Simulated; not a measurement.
**Single-point calculation, with input and output: BiF3**

BiF3 (Fm-3m, 4 atoms in the cell), computed with DFT, PBE, plane waves, PAW, no spin polarisation.

The structure was built on a prototype by a generator; it need not be a known phase. Some settings of this run were made unusual or wrong on purpose.

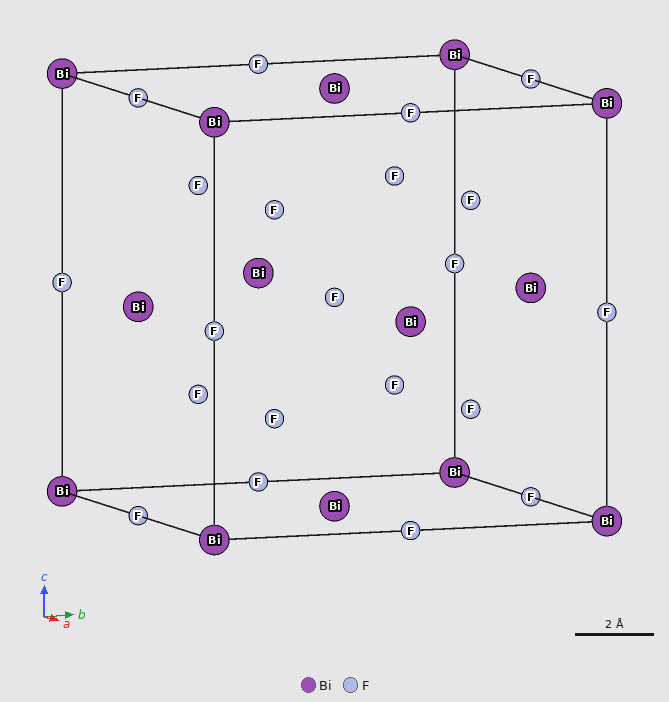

Fig. 1: The input geometry (ball-and-stick view of the cell 4 times as large as that of the calculation, set on its symmetry axes, seen slightly off an axis). An atom can appear more than once, as a periodic image.

**Input**
```yaml
crystal:
  lattice:
    - [0.0, 5.46631401, 5.46631401]
    - [5.46631401, 0.0, 5.46631401]
    - [5.46631401, 5.46631401, 0.0]
  atoms:
    - { symbol: Bi, position: [0.0, 0.0, 0.0] }
    - { symbol: F, position: [0.5, 0.5, 0.5] }
    - { symbol: F, position: [0.25, 0.25, 0.25] }
    - { symbol: F, position: [0.75, 0.75, 0.75] }
basis:
  ecutwfc: 420
  ecutrho_ratio: 4
kpoints:
  mp_grid: { grid: [8, 8, 8] }
hamiltonian:
  xc: pbe
scf:
  occupations: { method: gaussian, width: 0.05 }
  max_iter: 75
output:
  forces: true
  stress: true
```

Hardware: 4 threads of Arm Neoverse V2, 24 GiB of memory available, shared host.

Launched with:
```bash
dft run input.yaml --threads 4 --pin off --max-ram 8192MiB --backend cpu --events-out ev --progress --plain --runs-dir out
```

**What the program printed**
```
Engine: dft, aarch64-unknown-linux-gnu
Pseudopotentials: kind: paw
Pseudopotential: Bi, paw, valence charge 15, recommended cutoff 420 eV (normal), Bi.paw
Pseudopotential: F, paw, valence charge 7, recommended cutoff 420 eV (normal), F.paw
Functional definition: PBE
  parameter kappa = 0.804
  parameter beta = 0.06672455060314922
  exchange = pbe_x(kappa = kappa, mu = beta*pi^2/3)
  correlation = pbe_c(beta = beta)
Crystal: 4 atoms, lattice volume = 326.673 Å³
Basis set: ecut = 420 eV, 6375 PW (Γ), exchange–correlation on 108×108×108 points (8 copies of the dense FFT grid, shifted against one another)
Bands: 22, of which v1, the nominal top of the filled ones, is band 18 counted from 1 (17 counted from 0)
Symmetry: 48 space group operations
Space group: Fm-3m (ITA 225), of the structure as read, at distance tolerance 6.9e-5 Å
k-points: 29 of 512
Non-local potential: Bi, projectors of the file, l = 0: 2, l = 1: 2, l = 2: 2, l = 3: 2
Non-local potential: F, projectors of the file, l = 0: 2, l = 1: 2, l = 2: 1
PAW form: soft (Blöchl's): semilocal exchange-correlation on the pseudo side does not see the compensation charge
PAW one-centre angular grid: Bi, 590 points (default); XC on 64 Gauss nodes
PAW one-centre angular grid: F, 110 points (default); XC on 64 Gauss nodes
Initial density: superposition of atomic densities (neutral atoms: chi_scale 0, normalization atom), corrected by the library's trained network
Initial wavefunctions: pseudopotential atomic-orbital guess
Functional: x = pbe(κ = 0.804, μ = 0.2195149727645171), c = pbe(β = 0.06672455060314922)
SCF iter   1: F=—  HF=-14822.075768 eV  |F-HF|=—  |Δ(HF+E_count)|=         —  Δρ=7.44e-2  dr2=3.84e1  ethr=1.77e-3  ⟨swp⟩=6.5  Hψ=2810  notcnv=0
preconditioner: auto → Resta (q_TF=auto, 1.889 Å⁻¹)  ε∞=1.8  [insulator: Δε(μ)=5.761 eV  Ē_g=12.812 eV  σ=0.050 eV  W_gap=1.00  n_scr=26 (ndim 8)  ℏωp=11.3 eV  f_vac=0.570  D(μ)=0.00/eV (n_scr^D=0)  ε∞_Penn≈1.8]
SCF iter   2: F=—  HF=-14826.122597 eV  |F-HF|=—  |Δ(HF+E_count)|=    4.05e0  Δρ=2.38e-1  dr2=3.00e2  ethr=1.77e-3  ⟨swp⟩=5.7  Hψ=2214  notcnv=0  recentre
SCF iter   3: F=—  HF=-14817.053224 eV  |F-HF|=—  |Δ(HF+E_count)|=    9.07e0  Δρ=6.09e-2  dr2=2.86e1  ethr=1.77e-3  ⟨swp⟩=5.2  Hψ=2036  notcnv=0
SCF iter   4: F=—  HF=-14815.329480 eV  |F-HF|=—  |Δ(HF+E_count)|=    1.72e0  Δρ=1.61e-1  dr2=1.36e2  ethr=1.77e-3  ⟨swp⟩=4.0  Hψ=1506  notcnv=0  defer=4  recentre
SCF iter   5: F=—  HF=-14817.020777 eV  |F-HF|=—  |Δ(HF+E_count)|=    1.69e0  Δρ=5.89e-2  dr2=2.88e1  ethr=1.77e-3  ⟨swp⟩=4.0  Hψ=1432  notcnv=0
SCF iter   6: F=—  HF=-14814.682247 eV  |F-HF|=—  |Δ(HF+E_count)|=    2.34e0  Δρ=5.34e-2  dr2=2.48e1  ethr=1.77e-3  ⟨swp⟩=2.7  Hψ=1332  notcnv=0
SCF iter   7: F=—  HF=-14812.648291 eV  |F-HF|=—  |Δ(HF+E_count)|=    2.03e0  Δρ=5.32e-2  dr2=2.19e1  ethr=1.77e-3  ⟨swp⟩=3.1  Hψ=1189  notcnv=0
SCF iter   8: F=—  HF=-14811.463145 eV  |F-HF|=—  |Δ(HF+E_count)|=    1.19e0  Δρ=5.16e-2  dr2=1.43e1  ethr=1.77e-3  ⟨swp⟩=3.0  Hψ=1121  notcnv=0
SCF iter   9: F=—  HF=-14813.888075 eV  |F-HF|=—  |Δ(HF+E_count)|=    2.42e0  Δρ=2.25e-1  dr2=2.97e2  ethr=1.77e-3  ⟨swp⟩=2.2  Hψ=678  notcnv=0  recentre
SCF iter  10: F=—  HF=-14811.335670 eV  |F-HF|=—  |Δ(HF+E_count)|=    2.55e0  Δρ=4.92e-2  dr2=1.95e1  ethr=1.77e-3  ⟨swp⟩=3.2  Hψ=1226  notcnv=0
SCF iter  11: F=—  HF=-14812.948945 eV  |F-HF|=—  |Δ(HF+E_count)|=    1.61e0  Δρ=5.42e-2  dr2=2.25e1  ethr=1.77e-3  ⟨swp⟩=4.0  Hψ=1275  notcnv=0
SCF iter  12: F=—  HF=-14810.522932 eV  |F-HF|=—  |Δ(HF+E_count)|=    2.43e0  Δρ=6.56e-2  dr2=1.68e1  ethr=1.77e-3  ⟨swp⟩=3.6  Hψ=1497  notcnv=0
SCF iter  13: F=—  HF=-14809.845906 eV  |F-HF|=—  |Δ(HF+E_count)|=   6.77e-1  Δρ=1.78e-1  dr2=1.85e2  ethr=1.77e-3  ⟨swp⟩=2.6  Hψ=1381  notcnv=0  recentre
SCF iter  14: F=—  HF=-14810.297066 eV  |F-HF|=—  |Δ(HF+E_count)|=   4.51e-1  Δρ=4.60e-2  dr2=1.70e1  ethr=1.77e-3  ⟨swp⟩=2.3  Hψ=999  notcnv=0
SCF iter  15: F=—  HF=-14812.567013 eV  |F-HF|=—  |Δ(HF+E_count)|=    2.27e0  Δρ=5.33e-2  dr2=2.19e1  ethr=1.77e-3  ⟨swp⟩=3.0  Hψ=1363  notcnv=0
SCF iter  16: F=—  HF=-14813.725164 eV  |F-HF|=—  |Δ(HF+E_count)|=    1.16e0  Δρ=5.63e-2  dr2=2.40e1  ethr=1.77e-3  ⟨swp⟩=1.8  Hψ=894  notcnv=0
SCF iter  17: F=—  HF=-14812.883316 eV  |F-HF|=—  |Δ(HF+E_count)|=   8.42e-1  Δρ=5.45e-2  dr2=2.25e1  ethr=1.77e-3  ⟨swp⟩=1.1  Hψ=641  notcnv=0
SCF iter  18: F=—  HF=-14812.311708 eV  |F-HF|=—  |Δ(HF+E_count)|=   5.72e-1  Δρ=5.42e-2  dr2=2.14e1  ethr=1.77e-3  ⟨swp⟩=1.9  Hψ=929  notcnv=0
SCF iter  19: F=—  HF=-14810.709607 eV  |F-HF|=—  |Δ(HF+E_count)|=    1.60e0  Δρ=4.76e-2  dr2=1.68e1  ethr=1.77e-3  ⟨swp⟩=3.4  Hψ=913  notcnv=0
SCF iter  20: F=—  HF=-14811.236429 eV  |F-HF|=—  |Δ(HF+E_count)|=   5.27e-1  Δρ=2.21e-1  dr2=2.89e2  ethr=1.77e-3  ⟨swp⟩=4.1  Hψ=1233  notcnv=0  recentre
SCF iter  21: F=—  HF=-14811.527022 eV  |F-HF|=—  |Δ(HF+E_count)|=   2.91e-1  Δρ=2.21e-1  dr2=2.90e2  ethr=1.77e-3  ⟨swp⟩=1.0  Hψ=638  notcnv=0
SCF iter  22: F=—  HF=-14813.187601 eV  |F-HF|=—  |Δ(HF+E_count)|=    1.66e0  Δρ=2.22e-1  dr2=2.97e2  ethr=1.77e-3  ⟨swp⟩=2.4  Hψ=848  notcnv=0
SCF iter  23: F=—  HF=-14823.229588 eV  |F-HF|=—  |Δ(HF+E_count)|=    1.00e1  Δρ=1.63e-1  dr2=1.65e2  ethr=1.77e-3  ⟨swp⟩=3.9  Hψ=1501  notcnv=0
SCF iter  24: F=—  HF=-14809.680139 eV  |F-HF|=—  |Δ(HF+E_count)|=    1.35e1  Δρ=4.84e-2  dr2=1.55e1  ethr=1.77e-3  ⟨swp⟩=4.0  Hψ=1436  notcnv=0
SCF iter  25: F=—  HF=-14809.009533 eV  |F-HF|=—  |Δ(HF+E_count)|=   6.71e-1  Δρ=2.87e-2  dr2=5.04e0  ethr=1.77e-3  ⟨swp⟩=2.1  Hψ=989  notcnv=0
SCF iter  26: F=—  HF=-14808.969227 eV  |F-HF|=—  |Δ(HF+E_count)|=   4.03e-2  Δρ=3.37e-2  dr2=8.60e0  ethr=1.77e-3  ⟨swp⟩=1.0  Hψ=654  notcnv=0
SCF iter  27: F=—  HF=-14808.808294 eV  |F-HF|=—  |Δ(HF+E_count)|=   1.61e-1  Δρ=1.56e-2  dr2=1.25e0  ethr=1.77e-3  ⟨swp⟩=1.0  Hψ=735  notcnv=0
SCF iter  28: F=—  HF=-14809.160742 eV  |F-HF|=—  |Δ(HF+E_count)|=   3.52e-1  Δρ=1.19e-1  dr2=7.96e1  ethr=1.77e-3  ⟨swp⟩=1.1  Hψ=761  notcnv=0  recentre
SCF iter  29: F=—  HF=-14808.995744 eV  |F-HF|=—  |Δ(HF+E_count)|=   1.65e-1  Δρ=1.28e-1  dr2=9.46e1  ethr=1.77e-3  ⟨swp⟩=1.0  Hψ=751  notcnv=0
SCF iter  30: F=—  HF=-14809.030233 eV  |F-HF|=—  |Δ(HF+E_count)|=   3.45e-2  Δρ=4.47e-2  dr2=1.02e1  ethr=1.77e-3  ⟨swp⟩=1.2  Hψ=763  notcnv=0
SCF iter  31: F=—  HF=-14808.845322 eV  |F-HF|=—  |Δ(HF+E_count)|=   1.85e-1  Δρ=2.40e-2  dr2=4.00e0  ethr=1.77e-3  ⟨swp⟩=1.0  Hψ=734  notcnv=0
SCF iter  32: F=—  HF=-14809.020738 eV  |F-HF|=—  |Δ(HF+E_count)|=   1.75e-1  Δρ=1.29e-1  dr2=9.50e1  ethr=1.77e-3  ⟨swp⟩=1.1  Hψ=769  notcnv=0  recentre
SCF iter  33: F=—  HF=-14808.992071 eV  |F-HF|=—  |Δ(HF+E_count)|=   2.87e-2  Δρ=1.34e-1  dr2=1.04e2  ethr=1.77e-3  ⟨swp⟩=1.1  Hψ=745  notcnv=0
SCF iter  34: F=—  HF=-14808.845448 eV  |F-HF|=—  |Δ(HF+E_count)|=   1.47e-1  Δρ=2.37e-2  dr2=4.06e0  ethr=1.77e-3  ⟨swp⟩=1.1  Hψ=640  notcnv=0
SCF iter  35: F=—  HF=-14808.825519 eV  |F-HF|=—  |Δ(HF+E_count)|=   1.99e-2  Δρ=2.04e-2  dr2=2.82e0  ethr=1.77e-3  ⟨swp⟩=1.2  Hψ=788  notcnv=0
SCF iter  36: F=—  HF=-14808.807563 eV  |F-HF|=—  |Δ(HF+E_count)|=   1.80e-2  Δρ=1.45e-2  dr2=1.34e0  ethr=1.77e-3  ⟨swp⟩=1.1  Hψ=641  notcnv=0
SCF iter  37: F=—  HF=-14808.798174 eV  |F-HF|=—  |Δ(HF+E_count)|=   9.39e-3  Δρ=2.08e-3  dr2=2.74e-2  ethr=1.77e-3  ⟨swp⟩=1.0  Hψ=639  notcnv=0
SCF iter  38: F=—  HF=-14808.796332 eV  |F-HF|=—  |Δ(HF+E_count)|=   1.84e-3  Δρ=2.16e-3  dr2=2.98e-2  ethr=7.61e-5  ⟨swp⟩=1.2  Hψ=693  notcnv=0
SCF iter  39: F=—  HF=-14808.795384 eV  |F-HF|=—  |Δ(HF+E_count)|=   9.48e-4  Δρ=3.72e-3  dr2=9.72e-2  ethr=7.61e-5  ⟨swp⟩=1.0  Hψ=638  notcnv=0  recentre
SCF iter  40: F=—  HF=-14808.801174 eV  |F-HF|=—  |Δ(HF+E_count)|=   5.79e-3  Δρ=1.07e-2  dr2=8.09e-1  ethr=7.61e-5  ⟨swp⟩=1.1  Hψ=640  notcnv=0
SCF iter  41: F=—  HF=-14808.812472 eV  |F-HF|=—  |Δ(HF+E_count)|=   1.13e-2  Δρ=1.87e-2  dr2=2.25e0  ethr=7.61e-5  ⟨swp⟩=1.1  Hψ=640  notcnv=0  recentre
SCF iter  42: F=—  HF=-14808.800414 eV  |F-HF|=—  |Δ(HF+E_count)|=   1.21e-2  Δρ=1.21e-2  dr2=9.43e-1  ethr=7.61e-5  ⟨swp⟩=1.1  Hψ=681  notcnv=0
SCF iter  43: F=—  HF=-14808.817317 eV  |F-HF|=—  |Δ(HF+E_count)|=   1.69e-2  Δρ=2.10e-2  dr2=2.51e0  ethr=7.61e-5  ⟨swp⟩=1.2  Hψ=644  notcnv=0  recentre
SCF iter  44: F=—  HF=-14808.807494 eV  |F-HF|=—  |Δ(HF+E_count)|=   9.82e-3  Δρ=1.74e-2  dr2=1.89e0  ethr=7.61e-5  ⟨swp⟩=1.0  Hψ=638  notcnv=0
SCF iter  45: F=—  HF=-14808.793195 eV  |F-HF|=—  |Δ(HF+E_count)|=   1.43e-2  Δρ=2.19e-3  dr2=2.66e-2  ethr=7.61e-5  ⟨swp⟩=2.0  Hψ=667  notcnv=0
SCF iter  46: F=—  HF=-14808.793005 eV  |F-HF|=—  |Δ(HF+E_count)|=   1.90e-4  Δρ=1.33e-3  dr2=1.27e-2  ethr=2.78e-6  ⟨swp⟩=1.0  Hψ=1787  notcnv=0
Mixer restart at iter 46: flushing history
iteration 46: the SCF's residuals had fallen too slowly under its mixing. It goes on by minimising its free energy, and can end on another state than longer mixing would; under `scf.algorithm: density_mixing` no SCF does so, but by `scf.convergence.dm_fallback`
SCF iter  47: F=—  HF=-14808.793928 eV  |F-HF|=—  |Δ(HF+E_count)|=   9.22e-4  Δρ=3.49e-3  dr2=9.28e-2  ethr=2.78e-6  ⟨swp⟩=4.4  Hψ=5342  notcnv=0
SCF iter  48: F=—  HF=-14808.792733 eV  |F-HF|=—  |Δ(HF+E_count)|=   1.19e-3  Δρ=5.73e-5  dr2=2.87e-5  ethr=2.78e-6  ⟨swp⟩=4.5  Hψ=2855  notcnv=0
SCF iter  49: F=-14808.792732 eV  HF=-14808.792732 eV  |F-HF|=4.27e-8  |Δ(HF+E_count)|=   6.25e-7  Δρ=2.95e-6  dr2=4.65e-8  ethr=9.07e-10  ⟨swp⟩=3.1  Hψ=2453  notcnv=0
SCF iter  50: F=-14808.792732 eV  HF=-14808.792732 eV  |F-HF|=4.23e-8  |Δ(HF+E_count)|=  9.28e-11  Δρ=2.93e-6  dr2=4.61e-8  ethr=1.29e-10  ⟨swp⟩=3.0  Hψ=2489  notcnv=0
SCF 1 converged in 50 iterations: F = -14808.792732 eV  dr2 = 4.61e-8
  greatest PAW one-centre occupation: 0.989 electrons in one spin orbital (limit 2), on the Bi atom at site 0 (counted from 0), in its partial waves of l = 2
```

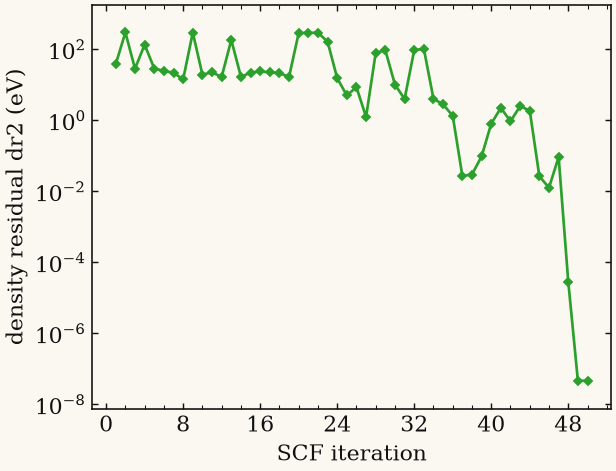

Fig. 2: Convergence of the self-consistent field: density residual dr2 against the SCF iteration. The residual saws up and down around 25 from about step 1 to 24 before it settles.

```
SCF converged after 50 iterations
Free energy (F): -14808.792732 eV
Harris-Foulkes:  -14808.792732 eV  (|F-HF|=4.23e-8)
Internal energy: -14808.741811 eV  (E = F + TS)
E sigma→0 (E₀):  -14808.767271 eV
Entropy (-TS):   -0.050922 eV (-12.730 meV/atom)
Fermi energy:    -5.167917 eV
--- Per-component energies (eV) ---
  E_band       = -564.612931
  E_kinetic    = 900.359204
  E_local      = -5031.084630  (includes V_loc(G=0)·N_el)
  E_nonlocal   = 782.850629
  E_hartree    = 1849.606739
  E_xc         = -380.182101
  E_vxc        = -436.246954  (∫ρ·V_xc dr)
  E_paw        = -11260.709355  (= ΣΔE_a)
  E_vpaw       = -479.706152  (= ΣTr[D̂ρ^β])
  E_aug_tail   = 0.005583  (compensation charges beyond the density's cutoff)
  E_ewald      = -1669.587881
  E_smearing   = -0.050922  (= −TS)
  E_closure    = 0.000000  (closes the sum)
  Σ components = -14808.792732   (vs F -14808.792732, Δ=0.00e0)
--- Forces (eV/Å), atoms counted from 1 ---
  atom   1  Bi     0.00000000    -0.00000000     0.00000000
  atom   2  F      0.00000000    -0.00000000     0.00000000
  atom   3  F     -0.00000000    -0.00000000     0.00000000
  atom   4  F      0.00000000    -0.00000000     0.00000000
  max |Σ_I F_I| component: 1.16e-18 eV/Å
--- Stress (GPa, compression-positive) ---
       -1.499622       0.000000       0.000000
       -0.000000      -1.499622       0.000000
        0.000000      -0.000000      -1.499622
  P = ⅓ Tr σ = -1.4996 GPa (-14.996 kbar)
--- Band table (eV; the first three rows and the last of 29) ---
  k-point 0: bands = ["-29.3503", "-29.3503", "-29.3492", "-29.3492", "-29.3492", "-23.9216", "-23.9212", "-23.8445", "-16.0424", "-5.3667", "-5.3667", "-5.3667", "-5.3400", "-5.3400", "-5.3400", "-5.2359", "-5.2359", "-5.2359", "-5.1025", "-5.1025", "-5.1025", "0.6988"]
  k-point 1: bands = ["-29.3503", "-29.3503", "-29.3492", "-29.3492", "-29.3492", "-23.9216", "-23.9212", "-23.8445", "-16.0424", "-5.3746", "-5.3720", "-5.3720", "-5.3387", "-5.3387", "-5.3357", "-5.2325", "-5.2325", "-5.2283", "-5.1110", "-5.1020", "-5.1020", "0.7841"]
  k-point 2: bands = ["-29.3503", "-29.3503", "-29.3492", "-29.3492", "-29.3492", "-23.9216", "-23.9213", "-23.8445", "-16.0423", "-5.3864", "-5.3826", "-5.3826", "-5.3377", "-5.3377", "-5.3277", "-5.2253", "-5.2253", "-5.2198", "-5.1263", "-5.1008", "-5.1008", "1.0233"]
  k-point 28: bands = ["-29.3503", "-29.3503", "-29.3492", "-29.3492", "-29.3492", "-23.9214", "-23.9214", "-23.8445", "-16.0422", "-5.4281", "-5.3953", "-5.3953", "-5.3522", "-5.3192", "-5.3185", "-5.2229", "-5.2229", "-5.2142", "-5.1133", "-5.1133", "-5.0821", "2.1785"]
```

**Outcome**

| quantity | value |
| --- | --- |
| outcome | converged |
| space group (tolerance 0.01 Å) | Fm-3m (225) |
| electrons treated | 36 |
| free energy | −14808.7927 eV |
| Fermi energy | −5.168 eV |
| pressure | −1.50 GPa |
| largest force (length of the vector) | under 0.001 eV/Å |
| wall time | 23 s (CPU time 91 s) |
| peak memory | 0.87 GiB |

**Diagnosis**

The input was spoiled on purpose: a lattice typed in bohr (`crystal.lattice`). Numbers in bohr are read as ångström, so the cell is 1.89 times too large and the atoms hardly bond. The program still converged, but the numbers can't be taken as results for the intended system.
